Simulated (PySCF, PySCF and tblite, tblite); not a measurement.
# C6H4N2O2: a path driven as rotation about a bond, and NMR exchange, part 2 of 2

PySCF and tblite. Atoms count from 0.

### 9 Barriers, rates and exchange

The job: settings as JSON, then the geometry in Å.

```
{"job": {"smiles": "CC(C(=O)C#N)=C(O)C#N", "charge": 0, "mult": 1, "motion": "rotation", "what": "diene or enone", "atoms": [2, 1], "drives": [{"terms": [["t", [3, 2, 1, 0], 0.25], ["t", [3, 2, 1, 6], 0.25], ["t", [4, 2, 1, 0], 0.25], ["t", [4, 2, 1, 6], 0.25]], "by": 180, "n": 12}], "study": "path", "level": {"kind": "nmr", "xc": "PBE0", "basis": "pcSseg-1", "solvent": "chloroform"}, "fields": [250, 300, 600], "first": 1, "seed": 819, "kind": "path"}, "charge": 0, "multiplicity": 1}
C     -0.064131    -1.453331     0.134356
C      0.002888     0.035842    -0.005629
C      1.217643     0.652788    -0.501088
O      1.375097     1.863322    -0.653041
C      2.287999    -0.273404    -0.823494
N      3.145237    -0.984665    -1.083945
C     -1.045635     0.861823     0.317016
O     -1.038096     2.179562     0.212102
C     -2.264877     0.301881     0.810140
N     -3.241494    -0.145456     1.205100
H      0.105140    -1.935353    -0.828601
H     -1.034765    -1.762688     0.512998
H      0.706925    -1.807690     0.818635
H     -0.152610     2.466897    -0.136716
```

The program printed:

```text
stationary points (kcal/mol above the start)
  n  kind          group   xTB      DFT    lowest mode
  0  minimum      Cs       0.00     0.00      56.9
  1  saddle       C1      13.32    15.70     -73.8
  2  minimum      C1       7.12     7.50      34.4

GFN2-xTB energies: T/K, barrier G, reaction G (kcal/mol), k forward, k back (1/s)
 150.00    12.85     6.81   1.17e-06   4.85e+03
 200.00    12.85     6.75     0.0754   9.01e+05
 250.00    12.85     6.69       61.5   2.18e+07
 298.15    12.84     6.63   4.83e+03   1.76e+08
 350.00    12.83     6.57   1.42e+05   8.95e+08
 400.00    12.82     6.50   1.64e+06   2.92e+09
 500.00    12.82     6.37   5.19e+07   1.58e+10

PBE0/pcSseg-1 + D3(BJ), IEF-PCM chloroform energies: T/K, barrier G, reaction G (kcal/mol), k forward, k back (1/s)
 150.00    15.24     7.19   3.93e-10       5.86
 200.00    15.24     7.13   0.000187   5.84e+03
 250.00    15.23     7.07      0.507   3.87e+05
 298.15    15.22     7.01       86.5   5.98e+06
 350.00    15.21     6.95   4.62e+03   5.03e+07
 400.00    15.21     6.88   8.19e+04   2.35e+08
 500.00    15.20     6.75   4.72e+06    2.1e+09
```

Barriers by level (kcal/mol; entropies in cal/(mol K)). Zero-point and thermal terms come from xTB in every row. ΔG‡ leaves symmetry out; the rate counts equivalent paths (a factor of 2); effective ΔG‡, where given, is the barrier that would give that rate by Eyring's equation alone:

| level | ΔE‡ | with zero-point | ΔH‡ | ΔS‡ | ΔG‡ (298 K) | ΔE of reaction | k at 298 K (1/s) | effective ΔG‡ |
| --- | --- | --- | --- | --- | --- | --- | --- | --- |
| GFN2-xTB | 13.32 | 12.82 | 12.78 | -0.2 | 12.84 | 7.12 | 4.8e+03 | 12.43 |
| PBE0/pcSseg-1 + D3(BJ), IEF-PCM chloroform | 15.70 | 15.20 | 15.16 | -0.2 | 15.22 | 7.50 | 86 | 14.81 |

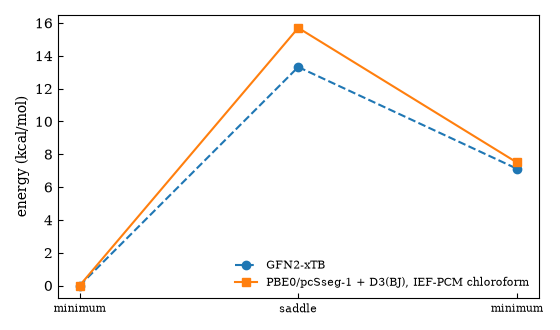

The xTB stationary points, at both levels.

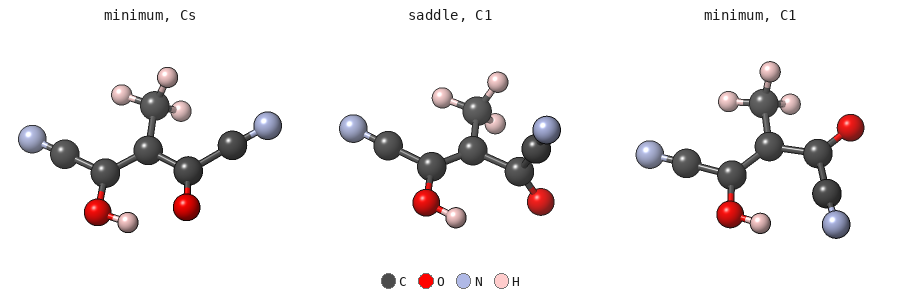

The stationary points in order.

Sites that the driver pairs across this motion, and where their lines would merge (no couplings; faster rotations or exchange between molecules can average them sooner):

| nucleus | sites: shielding (ppm) | proton frequency (MHz) | spread (Hz) | coalescence (K) | lines at 298 K |
| --- | --- | --- | --- | --- | --- |
| ¹⁷O | O3: -214.3; O3 (end): -332.6 | 600 | 9632 | not given | – |
| ¹H | H13: 18.46; H13 (end): 22.58 | 600 | 2473 | not given | – |
| ¹³C | C2: 6.8; C2 (end): 19.8 | 600 | 1956 | not given | – |
| ¹⁷O | O7: 162.4; O7 (end): 184.2 | 600 | 1775 | not given | – |
| ¹³C | C6: 30.7; C6 (end): 37.2 | 600 | 969 | not given | – |
| ¹⁵N | N5: -48.7; N5 (end): -35.6 | 600 | 797 | not given | – |
| ¹³C | C1: 58.0; C1 (end): 53.8 | 600 | 630 | not given | – |
| ¹³C | C4: 68.7; C4 (end): 65.2 | 600 | 522 | not given | – |

A dash: the driver gave no coalescence for this row (it judged the minor form too scarce).

Rows that set an atom against itself at the end compare its shielding in the two forms.

Lines of quadrupolar nuclei are broad, so their coalescence could hardly be seen.

### 10 Nudged elastic band

The job: settings as JSON, then the geometry in Å.

```
{"job": {"spring": 0.001, "climb": false, "steps": 60, "xc": "GFN2-xTB", "basis": "xTB", "kind": "neb"}, "charge": 0, "multiplicity": 1}
C     -0.064131    -1.453331     0.134356
C      0.002888     0.035842    -0.005629
C      1.217643     0.652788    -0.501088
O      1.375097     1.863322    -0.653041
C      2.287999    -0.273404    -0.823494
N      3.145237    -0.984665    -1.083945
C     -1.045635     0.861823     0.317016
O     -1.038096     2.179562     0.212102
C     -2.264877     0.301881     0.810140
N     -3.241494    -0.145456     1.205100
H      0.105140    -1.935353    -0.828601
H     -1.034765    -1.762688     0.512998
H      0.706925    -1.807690     0.818635
H     -0.152610     2.466897    -0.136716
```

The program printed:

```text
image   E - E0 / eV
  0       0.0000
  1       0.1135
  2       0.3920
  3       0.5756
  4       0.4859
  5       0.3519
  6       0.3088
```

This input is unsound on purpose: springs far too weak.

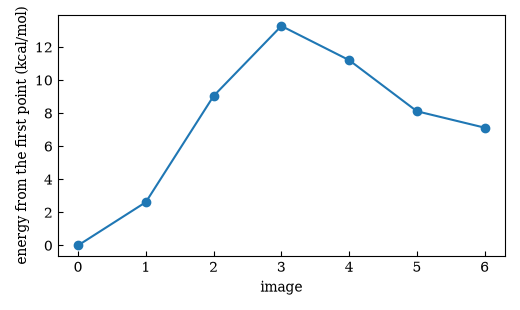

Energy along the band.

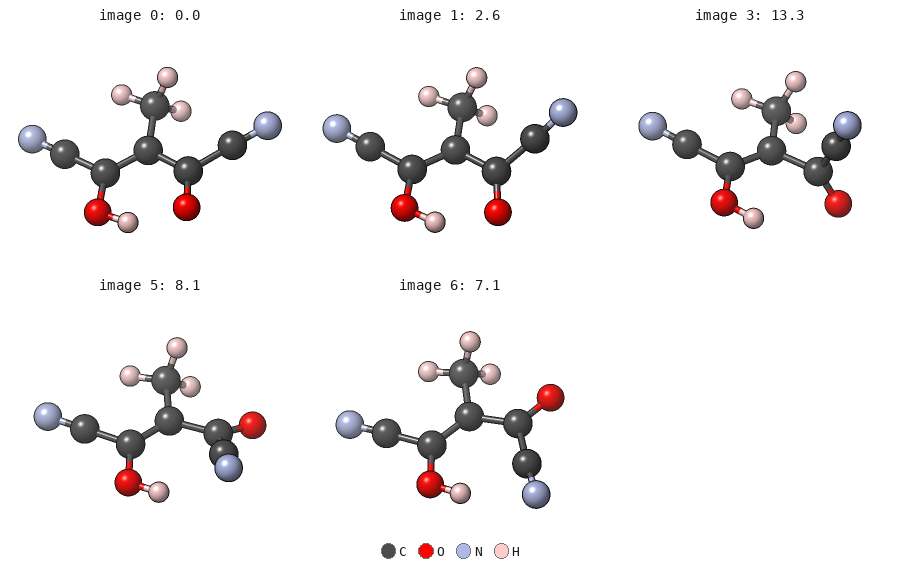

Images along the band, with energies in kcal/mol.

### 11 What came out

What follows sums up all 2 parts.

| quantity | value |
| --- | --- |
| barrier (PBE0/pcSseg-1 + D3(BJ), IEF-PCM chloroform) | ΔE‡ 15.7, ΔG‡(298 K) 15.2 kcal/mol |
| barrier (GFN2-xTB) | ΔE‡ 13.3 kcal/mol |
| rate at 298 K | 86 s⁻¹ |
| end of the path | 7.5 kcal/mol from the start |

The barrier is 15.7 kcal/mol at the DFT level (xTB: 13.3); with thermal terms and the count of paths the DFT value gives a rate of 86 s⁻¹ at 298 K. An error of 1.4 kcal/mol changes that rate tenfold.
